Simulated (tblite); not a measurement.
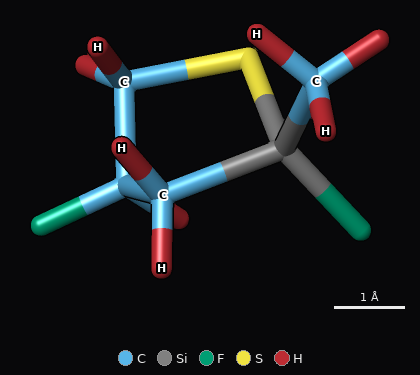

*The structure as given in the input (stick view, seen at a tilt).*

Run report: C4H8F2SSi, geometry relaxation (part 1 of 2)

The run: geometry relaxation of C4H8F2SSi. Method and program: GFN2-xTB geometry optimisation, gas phase (tblite 0.8.0).

It belongs to a series of runs on one base structure; here: C replaced by Si.

Log:
```
step      E/eV     max force
  0    -738.64059    1.266
  1    -738.75027    0.775
  2    -738.83106    0.896
  3    -738.87925    0.855
  4    -738.92586    0.399
  5    -738.94552    0.455
  6    -738.97549    0.450
  7    -739.00021    0.614
  8    -739.03020    0.571
  9    -739.05796    0.415
 10    -739.08722    0.379
 11    -739.11442    0.349
 12    -739.13621    0.417
 13    -739.15106    0.304
 14    -739.16035    0.230
 15    -739.16802    0.297
 16    -739.17545    0.255
 17    -739.18048    0.163
 18    -739.18396    0.146
 19    -739.18716    0.178
 20    -739.19038    0.180
 21    -739.19348    0.146
 22    -739.19593    0.113
 23    -739.19759    0.101
 24    -739.19894    0.112
 25    -739.19996    0.089
 26    -739.20045    0.041
 27    -739.20070    0.046
 28    -739.20093    0.050
 29    -739.20115    0.054
 30    -739.20128    0.031
 31    -739.20134    0.014
 32    -739.20137    0.018
 33    -739.20141    0.017
 34    -739.20144    0.014
 35    -739.20147    0.011
 36    -739.20149    0.013
 37    -739.20151    0.017
 38    -739.20154    0.018
 39    -739.20157    0.016
 40    -739.20160    0.016
 41    -739.20163    0.016
 42    -739.20166    0.018
 43    -739.20171    0.019
 44    -739.20175    0.016
 45    -739.20178    0.011
 46    -739.20181    0.014
 47    -739.20183    0.017
 48    -739.20186    0.015
 49    -739.20188    0.012
 50    -739.20190    0.012
 51    -739.20191    0.013
 52    -739.20193    0.013
 53    -739.20194    0.011
 54    -739.20196    0.010
 55    -739.20197    0.009
```

Trajectory as extended XYZ (Å, eV, eV/Å), 30 of the 56 frames kept, from step=0 to step=55:
```
16
Properties=species:S:1:pos:R:3:forces:R:3 step=0 energy=-738.64059
C     2.3699    0.5984   -0.0362    0.4610   0.2910   0.3260
Si    0.9545   -0.5474   -0.3988    0.1600  -0.9330  -0.4750
F     1.4216   -2.1192   -0.7226   -0.4140   1.1740   0.2320
C    -0.3119   -0.4242    0.9857   -0.0130  -0.5640   0.3130
C    -1.5999   -0.5473    0.1948   -0.0360  -0.4580  -0.2930
F    -2.7015   -0.6477    0.9994   -0.1500  -0.0910   0.0660
C    -1.6779    0.6800   -0.7088    0.7350  -0.4270   0.6400
S    -0.3466    0.2842   -1.8993   -0.0610   0.3980  -0.7370
H     1.9303    1.5746    0.2459    0.5880  -0.4730  -0.0830
H     3.0239    0.7371   -0.9015   -0.0820   0.0070   0.4090
H     2.9346    0.1688    0.8104   -0.0710   0.5530  -0.5080
H    -0.2032   -1.2335    1.7393   -0.2450   0.7690  -0.3000
H    -0.2981    0.5891    1.4144    0.1270  -0.6140   0.4260
H    -1.5117   -1.4581   -0.4594   -0.7410   0.3870   0.6760
H    -1.3365    1.5423   -0.1025   -0.6110  -0.0740  -0.6150
H    -2.6551    0.8118   -1.1724    0.3550   0.0550  -0.0760
16
Properties=species:S:1:pos:R:3:forces:R:3 step=2 energy=-738.83106
C     2.3795    0.6024   -0.0298   -0.2080  -0.2690  -0.2290
Si    0.9594   -0.5681   -0.4141   -0.2130   0.8700  -0.0300
F     1.4067   -2.0795   -0.7154    0.0080  -0.2290  -0.0970
C    -0.3118   -0.4411    0.9861    0.0760   0.0300  -0.3680
C    -1.6003   -0.5603    0.1944   -0.0500   0.1230   0.3620
F    -2.7076   -0.6516    1.0012   -0.1010  -0.0080   0.0660
C    -1.6565    0.6608   -0.6940    0.0280  -0.1510  -0.2880
S    -0.3476    0.3001   -1.9273    0.0740   0.1280  -0.1280
H     1.9540    1.5598    0.2443    0.2180   0.1430   0.0820
H     3.0235    0.7383   -0.8864    0.1840   0.0520   0.0190
H     2.9369    0.1904    0.7952    0.3140   0.1520   0.1380
H    -0.2132   -1.2091    1.7347   -0.0970  -0.1110   0.2910
H    -0.2925    0.5606    1.4330    0.0930  -0.4180   0.2720
H    -1.5448   -1.4492   -0.4351   -0.5290  -0.3180   0.1040
H    -1.3605    1.5430   -0.1253   -0.2270   0.1210  -0.1910
H    -2.6328    0.8123   -1.1728    0.4300  -0.1140  -0.0030
16
Properties=species:S:1:pos:R:3:forces:R:3 step=4 energy=-738.92586
C     2.3793    0.5937   -0.0356    0.1690   0.1200   0.0110
Si    0.9495   -0.5365   -0.4308   -0.1270   0.2380  -0.1060
F     1.3950   -2.0611   -0.7159   -0.0370  -0.0400  -0.0990
C    -0.3082   -0.4549    0.9722   -0.0600  -0.0700   0.1760
C    -1.6053   -0.5650    0.2102   -0.1230   0.0080  -0.0700
F    -2.7186   -0.6527    1.0088   -0.0370   0.2140   0.1700
C    -1.6376    0.6409   -0.6995   -0.0790   0.1640  -0.2090
S    -0.3437    0.3191   -1.9539    0.0670  -0.0120   0.1530
H     1.9846    1.5588    0.2480    0.0520   0.2550   0.0580
H     3.0354    0.7420   -0.8763    0.2030   0.0030  -0.1850
H     2.9574    0.2146    0.7918    0.1890  -0.0770   0.1330
H    -0.2256   -1.1991    1.7468    0.0570  -0.3790   0.1120
H    -0.2826    0.5169    1.4635    0.0420   0.0120   0.1260
H    -1.6017   -1.4623   -0.4100   -0.2420  -0.2990   0.0180
H    -1.3908    1.5502   -0.1538    0.0600   0.0650  -0.0020
H    -2.5948    0.8044   -1.1769   -0.1360  -0.2010  -0.2860
16
Properties=species:S:1:pos:R:3:forces:R:3 step=6 energy=-738.97549
C     2.3933    0.5992   -0.0370    0.2510   0.2510   0.1010
Si    0.9385   -0.5061   -0.4457    0.2450  -0.2650   0.2540
F     1.3836   -2.0475   -0.7230   -0.1100   0.2730  -0.0750
C    -0.3112   -0.4703    0.9767   -0.1080  -0.1350   0.1810
C    -1.6166   -0.5686    0.2139   -0.0540  -0.0710  -0.1240
F    -2.7272   -0.6363    1.0251    0.0500   0.3300   0.0760
C    -1.6321    0.6381   -0.7140   -0.1740   0.0020   0.1060
S    -0.3373    0.3308   -1.9615   -0.0120   0.0130   0.0300
H     2.0089    1.5744    0.2535    0.1260   0.0660  -0.0320
H     3.0561    0.7442   -0.8815    0.0440  -0.0210  -0.0270
H     2.9816    0.2245    0.7965   -0.0300  -0.0670  -0.0970
H    -0.2291   -1.2191    1.7591    0.0680  -0.2620  -0.2020
H    -0.2741    0.4905    1.4912   -0.0500   0.0410   0.0200
H    -1.6538   -1.4885   -0.3912   -0.0500   0.0550   0.1170
H    -1.4055    1.5585   -0.1721    0.0720  -0.0540  -0.0030
H    -2.5827    0.7851   -1.2014   -0.2700  -0.1550  -0.3250
16
Properties=species:S:1:pos:R:3:forces:R:3 step=8 energy=-739.03020
C     2.4241    0.6206   -0.0345    0.0260   0.0450   0.0200
Si    0.9423   -0.4796   -0.4390    0.2870  -0.1510   0.4700
F     1.3650   -2.0199   -0.7393   -0.0280   0.1890  -0.0840
C    -0.3216   -0.4942    0.9908    0.0070  -0.0260  -0.1150
C    -1.6339   -0.5740    0.2138    0.0260   0.0370   0.1040
F    -2.7330   -0.5907    1.0496    0.0680   0.3040  -0.0310
C    -1.6436    0.6358   -0.7288   -0.1680  -0.2350   0.1240
S    -0.3298    0.3433   -1.9630   -0.0110  -0.0180   0.0750
H     2.0453    1.6013    0.2581    0.2200  -0.0480  -0.0770
H     3.0846    0.7455   -0.8913   -0.0840   0.0010   0.1480
H     3.0095    0.2288    0.7978   -0.0940   0.0180  -0.1910
H    -0.2274   -1.2672    1.7595   -0.0160  -0.0360  -0.4140
H    -0.2693    0.4631    1.5234   -0.1770  -0.1500  -0.0570
H    -1.7158   -1.5173   -0.3637    0.0970   0.3370   0.1510
H    -1.4157    1.5637   -0.1914   -0.1140  -0.2030  -0.0680
H    -2.5881    0.7499   -1.2534   -0.0400  -0.0630  -0.0570
16
Properties=species:S:1:pos:R:3:forces:R:3 step=9 energy=-739.05796
C     2.4411    0.6333   -0.0326   -0.1050  -0.0900  -0.0300
Si    0.9510   -0.4686   -0.4235    0.1260   0.0470   0.3360
F     1.3550   -2.0020   -0.7505    0.0550   0.0360  -0.0870
C    -0.3270   -0.5070    0.9961    0.0570   0.0510  -0.2290
C    -1.6427   -0.5755    0.2159    0.0370   0.1230   0.1870
F    -2.7341   -0.5582    1.0622    0.0430   0.2430  -0.0270
C    -1.6550    0.6300   -0.7346   -0.0700  -0.2600   0.0140
S    -0.3260    0.3487   -1.9602    0.0460  -0.0750   0.1840
H     2.0692    1.6155    0.2588    0.2220  -0.0280  -0.0640
H     3.0979    0.7462   -0.8939   -0.0920   0.0150   0.1480
H     3.0221    0.2303    0.7946   -0.0350   0.0420  -0.1270
H    -0.2263   -1.2954    1.7495   -0.0590   0.0300  -0.4100
H    -0.2715    0.4462    1.5384   -0.2150  -0.2070  -0.0470
H    -1.7451   -1.5250   -0.3463    0.1280   0.3420   0.1220
H    -1.4229    1.5614   -0.2024   -0.2260  -0.2390  -0.0850
H    -2.5934    0.7292   -1.2829    0.0880  -0.0320   0.1140
16
Properties=species:S:1:pos:R:3:forces:R:3 step=11 energy=-739.11442
C     2.4702    0.6538   -0.0297   -0.1710  -0.1700  -0.0290
Si    0.9718   -0.4433   -0.3808   -0.1970   0.1990  -0.2090
F     1.3386   -1.9630   -0.7779    0.1870  -0.1400  -0.0390
C    -0.3355   -0.5304    0.9950    0.0180   0.1540  -0.1810
C    -1.6592   -0.5709    0.2293   -0.0060   0.1770   0.1140
F    -2.7350   -0.4782    1.0884    0.0070   0.1150   0.0700
C    -1.6772    0.6042   -0.7473    0.1540  -0.0660  -0.1850
S    -0.3134    0.3544   -1.9423    0.1550  -0.1490   0.2380
H     2.1316    1.6438    0.2572    0.1130   0.0740   0.0040
H     3.1206    0.7483   -0.8920   -0.0410  -0.0060  -0.0260
H     3.0483    0.2366    0.7827    0.1310   0.0070   0.1090
H    -0.2284   -1.3505    1.7053   -0.0840  -0.0160  -0.2260
H    -0.2887    0.3993    1.5688   -0.1870  -0.0970   0.0730
H    -1.7992   -1.5223   -0.3030    0.0990   0.0860   0.0150
H    -1.4541    1.5428   -0.2306   -0.3220  -0.1150  -0.0170
H    -2.5979    0.6845   -1.3344    0.1460  -0.0530   0.2890
16
Properties=species:S:1:pos:R:3:forces:R:3 step=13 energy=-739.15106
C     2.4859    0.6616   -0.0269    0.0470  -0.0060   0.0650
Si    0.9776   -0.4172   -0.3640   -0.1020  -0.0390  -0.2840
F     1.3358   -1.9337   -0.7999    0.2090  -0.0470   0.0490
C    -0.3421   -0.5421    0.9852   -0.0540   0.0870   0.0630
C    -1.6730   -0.5599    0.2447   -0.0360   0.0210  -0.0850
F    -2.7352   -0.4087    1.1137    0.0650   0.0710   0.0550
C    -1.6814    0.5784   -0.7645    0.1140   0.1210  -0.0420
S    -0.2944    0.3528   -1.9215    0.0680  -0.0410  -0.0900
H     2.1907    1.6674    0.2559   -0.0080   0.0150   0.0270
H     3.1351    0.7489   -0.8905   -0.0590  -0.0750  -0.1080
H     3.0768    0.2450    0.7778    0.0780  -0.0310   0.1170
H    -0.2367   -1.3916    1.6558   -0.0370  -0.0800  -0.1050
H    -0.3126    0.3537    1.6013   -0.0820   0.0800   0.1510
H    -1.8410   -1.5144   -0.2642    0.0310  -0.0830  -0.0060
H    -1.5024    1.5233   -0.2563   -0.1940   0.1220   0.0800
H    -2.5907    0.6453   -1.3579   -0.0390  -0.1140   0.1120
16
Properties=species:S:1:pos:R:3:forces:R:3 step=15 energy=-739.16802
C     2.4941    0.6628   -0.0223    0.0840   0.0180   0.0400
Si    0.9753   -0.4078   -0.3714    0.1130  -0.1110   0.0700
F     1.3494   -1.9245   -0.8059    0.1730   0.0340   0.0790
C    -0.3473   -0.5410    0.9825    0.0100  -0.0080   0.0660
C    -1.6799   -0.5528    0.2477    0.0620  -0.0240  -0.0710
F    -2.7308   -0.3740    1.1269    0.0700   0.0450  -0.0360
C    -1.6768    0.5734   -0.7741   -0.0600   0.0980   0.0740
S    -0.2830    0.3501   -1.9195   -0.1230   0.0950  -0.2530
H     2.2163    1.6773    0.2568   -0.0360  -0.0760   0.0170
H     3.1362    0.7441   -0.8954   -0.0780  -0.0940  -0.0260
H     3.0934    0.2473    0.7823   -0.0300  -0.0140  -0.0030
H    -0.2432   -1.4129    1.6257   -0.0040  -0.0240  -0.0690
H    -0.3292    0.3378    1.6248   -0.0130   0.0420   0.0920
H    -1.8561   -1.5143   -0.2475   -0.0140  -0.0390   0.0160
H    -1.5371    1.5223   -0.2626   -0.0570   0.1570   0.0500
H    -2.5889    0.6213   -1.3594   -0.0970  -0.0990  -0.0460
16
Properties=species:S:1:pos:R:3:forces:R:3 step=17 energy=-739.18048
C     2.5003    0.6614   -0.0173   -0.0270  -0.0410  -0.0280
Si    0.9781   -0.4097   -0.3753    0.0580   0.0340   0.1360
F     1.3755   -1.9228   -0.8024    0.1220   0.0600   0.0780
C    -0.3488   -0.5359    0.9837    0.0810  -0.0310  -0.0280
C    -1.6781   -0.5475    0.2445    0.0820   0.0230   0.0170
F    -2.7219   -0.3534    1.1306    0.0300  -0.0030  -0.0730
C    -1.6772    0.5800   -0.7766   -0.1200   0.0100   0.0180
S    -0.2842    0.3516   -1.9316   -0.1350   0.0920  -0.0040
H     2.2240    1.6770    0.2587   -0.0250  -0.0840   0.0110
H     3.1285    0.7335   -0.9017   -0.0230  -0.0660   0.0340
H     3.1001    0.2452    0.7876   -0.0380  -0.0030  -0.0550
H    -0.2474   -1.4255    1.6024    0.0150   0.0230   0.0090
H    -0.3419    0.3356    1.6423    0.0440  -0.0870  -0.0080
H    -1.8574   -1.5155   -0.2409   -0.0290   0.0520   0.0220
H    -1.5620    1.5328   -0.2592    0.0120   0.0510  -0.0570
H    -2.5953    0.6021   -1.3563   -0.0480  -0.0280  -0.0720
16
Properties=species:S:1:pos:R:3:forces:R:3 step=19 energy=-739.18716
C     2.5045    0.6597   -0.0158   -0.0550  -0.0390  -0.0280
Si    0.9828   -0.4061   -0.3693   -0.0850   0.0890  -0.0580
F     1.3964   -1.9145   -0.7967    0.0950   0.0520   0.0690
C    -0.3456   -0.5373    0.9835    0.0150  -0.0140  -0.0320
C    -1.6743   -0.5431    0.2440   -0.0230   0.0450   0.0240
F    -2.7155   -0.3374    1.1305    0.0020  -0.0260  -0.0100
C    -1.6854    0.5830   -0.7783   -0.0370  -0.0100  -0.0450
S    -0.2916    0.3588   -1.9361    0.0030   0.0190   0.1770
H     2.2310    1.6738    0.2607   -0.0240  -0.0180   0.0080
H     3.1254    0.7236   -0.9036    0.0290  -0.0330  -0.0010
H     3.1041    0.2443    0.7867    0.0040  -0.0350  -0.0120
H    -0.2486   -1.4351    1.5888    0.0290   0.0000   0.0480
H    -0.3459    0.3251    1.6542    0.0760  -0.0870  -0.0260
H    -1.8651   -1.5135   -0.2327    0.0030   0.0710  -0.0020
H    -1.5773    1.5408   -0.2639   -0.0140  -0.0240  -0.0990
H    -2.6022    0.5866   -1.3633   -0.0180   0.0100  -0.0130
16
Properties=species:S:1:pos:R:3:forces:R:3 step=21 energy=-739.19348
C     2.5097    0.6581   -0.0157    0.0080   0.0130   0.0030
Si    0.9832   -0.3925   -0.3649   -0.0880   0.0120  -0.1160
F     1.4223   -1.8948   -0.7885    0.0630   0.0330   0.0450
C    -0.3431   -0.5443    0.9812   -0.0810  -0.0160   0.0140
C    -1.6750   -0.5357    0.2470   -0.0980   0.0170   0.0110
F    -2.7100   -0.3133    1.1343   -0.0410  -0.0210   0.0830
C    -1.6974    0.5816   -0.7847    0.0210  -0.0060  -0.0280
S    -0.2968    0.3702   -1.9291    0.1100  -0.0110   0.0840
H     2.2459    1.6726    0.2633   -0.0180   0.0360  -0.0080
H     3.1280    0.7113   -0.9051    0.0330   0.0000  -0.0280
H     3.1129    0.2427    0.7833   -0.0050  -0.0720   0.0160
H    -0.2487   -1.4511    1.5738    0.0350  -0.0210   0.0190
H    -0.3450    0.3000    1.6712    0.0900   0.0020  -0.0080
H    -1.8838   -1.5073   -0.2176    0.0340   0.0370  -0.0450
H    -1.6005    1.5463   -0.2817   -0.0500  -0.0250  -0.0700
H    -2.6092    0.5652   -1.3783   -0.0130   0.0210   0.0290
16
Properties=species:S:1:pos:R:3:forces:R:3 step=23 energy=-739.19759
C     2.5135    0.6574   -0.0157    0.0240   0.0250   0.0060
Si    0.9793   -0.3823   -0.3668    0.0320  -0.0490   0.0410
F     1.4447   -1.8791   -0.7800    0.0350   0.0000   0.0140
C    -0.3458   -0.5502    0.9798   -0.0450  -0.0080   0.0160
C    -1.6809   -0.5294    0.2505   -0.0500  -0.0100   0.0260
F    -2.7090   -0.2978    1.1421   -0.0600  -0.0130   0.0800
C    -1.7048    0.5796   -0.7905    0.0100  -0.0100   0.0170
S    -0.2944    0.3782   -1.9210    0.0490   0.0170  -0.0860
H     2.2556    1.6736    0.2645    0.0100   0.0250  -0.0200
H     3.1315    0.7027   -0.9072    0.0050   0.0210   0.0010
H     3.1182    0.2373    0.7814   -0.0480  -0.0600  -0.0070
H    -0.2469   -1.4631    1.5640    0.0130  -0.0130  -0.0240
H    -0.3387    0.2822    1.6826    0.0670   0.0470  -0.0060
H    -1.8952   -1.5007   -0.2098    0.0100  -0.0030  -0.0520
H    -1.6204    1.5490   -0.2985   -0.0460   0.0220  -0.0170
H    -2.6144    0.5515   -1.3869   -0.0070   0.0100   0.0100
16
Properties=species:S:1:pos:R:3:forces:R:3 step=25 energy=-739.19996
C     2.5133    0.6566   -0.0160   -0.0110   0.0010  -0.0060
Si    0.9777   -0.3828   -0.3674    0.0490  -0.0180   0.0720
F     1.4602   -1.8757   -0.7720    0.0160  -0.0270  -0.0040
C    -0.3489   -0.5510    0.9800    0.0330   0.0110  -0.0050
C    -1.6856   -0.5269    0.2531    0.0190  -0.0070   0.0210
F    -2.7124   -0.2989    1.1483   -0.0260  -0.0190   0.0080
C    -1.7072    0.5804   -0.7912   -0.0080   0.0000   0.0150
S    -0.2913    0.3822   -1.9215   -0.0330   0.0070  -0.0450
H     2.2544    1.6731    0.2635    0.0390   0.0060  -0.0110
H     3.1314    0.6999   -0.9082   -0.0020   0.0260   0.0240
H     3.1139    0.2288    0.7808   -0.0450  -0.0190  -0.0160
H    -0.2443   -1.4650    1.5618   -0.0160  -0.0040  -0.0230
H    -0.3289    0.2817    1.6830    0.0240   0.0270  -0.0120
H    -1.8930   -1.4965   -0.2145   -0.0300  -0.0080  -0.0110
H    -1.6288    1.5527   -0.3052   -0.0190   0.0310   0.0080
H    -2.6181    0.5503   -1.3858    0.0110  -0.0060  -0.0140
16
Properties=species:S:1:pos:R:3:forces:R:3 step=27 energy=-739.20070
C     2.5120    0.6562   -0.0164   -0.0110   0.0020  -0.0040
Si    0.9789   -0.3851   -0.3655   -0.0030  -0.0010  -0.0200
F     1.4658   -1.8773   -0.7691    0.0050  -0.0160  -0.0010
C    -0.3483   -0.5500    0.9802    0.0170   0.0070  -0.0020
C    -1.6858   -0.5267    0.2542    0.0120   0.0040  -0.0020
F    -2.7145   -0.3028    1.1497    0.0100  -0.0210  -0.0180
C    -1.7080    0.5816   -0.7900   -0.0050   0.0110   0.0070
S    -0.2921    0.3830   -1.9233   -0.0200  -0.0200   0.0360
H     2.2539    1.6726    0.2627    0.0340   0.0110   0.0030
H     3.1307    0.7005   -0.9075    0.0090   0.0180   0.0100
H     3.1092    0.2248    0.7801   -0.0180  -0.0080   0.0010
H    -0.2440   -1.4642    1.5612   -0.0170  -0.0010  -0.0060
H    -0.3242    0.2849    1.6809    0.0080   0.0080  -0.0110
H    -1.8915   -1.4952   -0.2180   -0.0250   0.0060   0.0140
H    -1.6308    1.5555   -0.3058   -0.0100   0.0090   0.0050
H    -2.6190    0.5512   -1.3848    0.0130  -0.0110  -0.0110
16
Properties=species:S:1:pos:R:3:forces:R:3 step=28 energy=-739.20093
C     2.5117    0.6563   -0.0166   -0.0010   0.0070  -0.0010
Si    0.9796   -0.3855   -0.3650   -0.0180  -0.0030  -0.0470
F     1.4676   -1.8777   -0.7686    0.0010  -0.0060   0.0020
C    -0.3476   -0.5498    0.9801   -0.0020   0.0010   0.0000
C    -1.6856   -0.5265    0.2546    0.0000   0.0070  -0.0110
F    -2.7149   -0.3036    1.1499    0.0180  -0.0160  -0.0130
C    -1.7085    0.5820   -0.7896   -0.0030   0.0120   0.0060
S    -0.2930    0.3828   -1.9230   -0.0060  -0.0240   0.0430
H     2.2558    1.6731    0.2625    0.0240   0.0140   0.0080
H     3.1310    0.7012   -0.9068    0.0140   0.0120   0.0000
H     3.1077    0.2236    0.7797   -0.0080  -0.0080   0.0080
H    -0.2446   -1.4647    1.5602   -0.0120   0.0010   0.0020
H    -0.3228    0.2854    1.6806    0.0060   0.0030  -0.0090
H    -1.8929   -1.4948   -0.2179   -0.0120   0.0100   0.0160
H    -1.6324    1.5566   -0.3062   -0.0090   0.0000   0.0040
H    -2.6187    0.5505   -1.3854    0.0090  -0.0100  -0.0070
```

Time and hardware: a run of the GFN2-xTB geometry optimisation behind this (16 atoms in its input) took 0.66 s of wall time on one thread of Arm Neoverse N1, with a peak memory of 0.18 GiB. The host was shared with other jobs.
